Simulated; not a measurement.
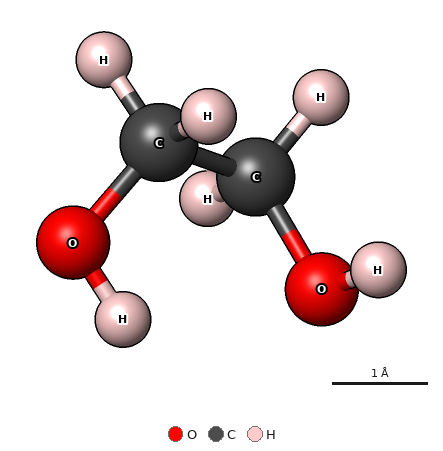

Fig. 1: The structure as given in the input (ball-and-stick view, seen at a tilt). Bond lengths as drawn: C–C 1.51 Å, C–H 1.09 to 1.10 Å, C–O 1.40 to 1.42 Å and H–O 0.96 Å.

# Single-point calculation of C₂H₆O₂

System: C₂H₆O₂, SMILES OCCO.
Method: MP2/6-311+G**, RHF.

The geometry comes from this level: PBE0-D4/def2-TZVP.

Input:
```yaml
crystal:
  periodic: [false, false, false]
  atoms:
    - symbol: O
      position_ang: [1.594740, 0.477540, -0.358550]
    - symbol: C
      position_ang: [0.467310, 0.567480, 0.474870]
    - symbol: C
      position_ang: [-0.466910, -0.601430, 0.262960]
    - symbol: O
      position_ang: [-0.861020, -0.691060, -1.096370]
    - symbol: H
      position_ang: [1.272180, 0.189190, -1.220010]
    - symbol: H
      position_ang: [-0.078840, 1.509510, 0.299070]
    - symbol: H
      position_ang: [0.820990, 0.583590, 1.509640]
    - symbol: H
      position_ang: [-1.334450, -0.528250, 0.931350]
    - symbol: H
      position_ang: [0.055390, -1.535640, 0.481230]
    - symbol: H
      position_ang: [-1.469390, 0.029060, -1.284180]
basis:
  gaussian:
    orbitals: 6-311+G_st__st_.json
    fitting:
      mean_field: cc-pVTZ-jkfit
      correlation: cc-pVDZ-rifit.json
output:
  orbitals: {seedname: orbitals}
accuracy: low
correlation:
  method: mp2
```

Launch command:
```bash
dft run molecule.yaml --threads 1 --pin off --max-ram 2610MiB --events-out events.jsonl --progress --plain --runs-dir runs
```

What the program printed:
```
Functional definition: HF
  name "HF"
  exchange = exact_x
  correlation = 0
496 factors; integrals over basis functions are off by at most 1.4e-1 eV
308 factors; integrals over basis functions are off by at most 7.2e-1 eV
mean field evaluation 1: about -6228.0026 eV, gradient 4.1e1 eV
mean field evaluation 2: about -6230.6966 eV, gradient 2.3e1 eV
mean field evaluation 4: about -6231.5923 eV, gradient 8.6e-1 eV
mean field -6231.59465450 eV, -229.0068796264 hartree, gradient 8.3e-7 eV, S^2 0.000000; 0 other end points of the search recorded, 0 dependent functions left out
4 core orbitals not correlated: weight in the atoms' cores, before any rotation towards them, 1.000 or more for the frozen orbitals, at most 0.000 for the correlated occupied ones
reference -6231.59465450 eV, -229.0068796264 hartree; 13, 13 occupied and 107, 107 virtual orbitals, 308 factors
second order -19.40883324 eV of doubles, -0.00000000 eV of singles
Total energy: -6251.00348774 eV, -229.7201410920 hartree
```

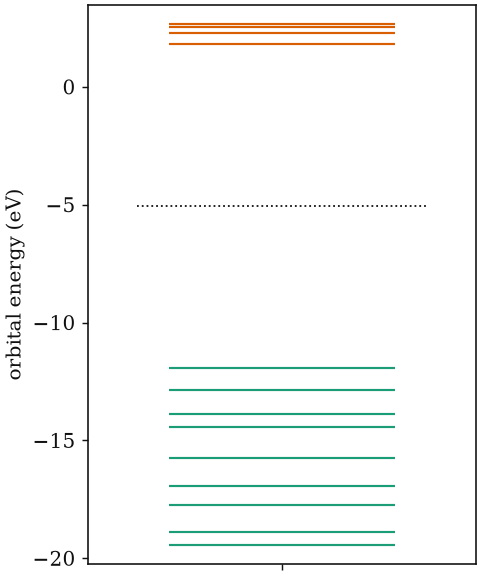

Fig. 2: Orbital energies near the frontier (SCF reference); the dotted line parts filled from empty levels, and levels within 0.02 eV of each other stand side by side. Highest filled −11.93 eV, lowest empty 1.82 eV, 13.75 eV apart.

Key numbers:

```json
{"quantity": "outcome", "value": "converged"}
{"quantity": "total energy", "value": "−229.720141 hartree"}
{"quantity": "SCF energy", "value": "−229.006880 hartree"}
{"quantity": "MP2 energy", "value": "−229.720141 hartree"}
{"quantity": "correlation energy", "value": "−0.713261 hartree"}
{"quantity": "basis functions", "value": "124"}
{"quantity": "SCF solution under orbital rotations", "value": "stable"}
{"quantity": "HOMO of the SCF reference", "value": "−11.93 eV"}
{"quantity": "LUMO of the SCF reference", "value": "1.82 eV"}
{"quantity": "hardware", "value": "1 thread of Arm Neoverse V1, 24 GiB of memory available, shared host"}
{"quantity": "wall time", "value": "1 s"}
{"quantity": "peak memory", "value": "0.27 GiB"}
```

Remarks:

The input asks for low accuracy.
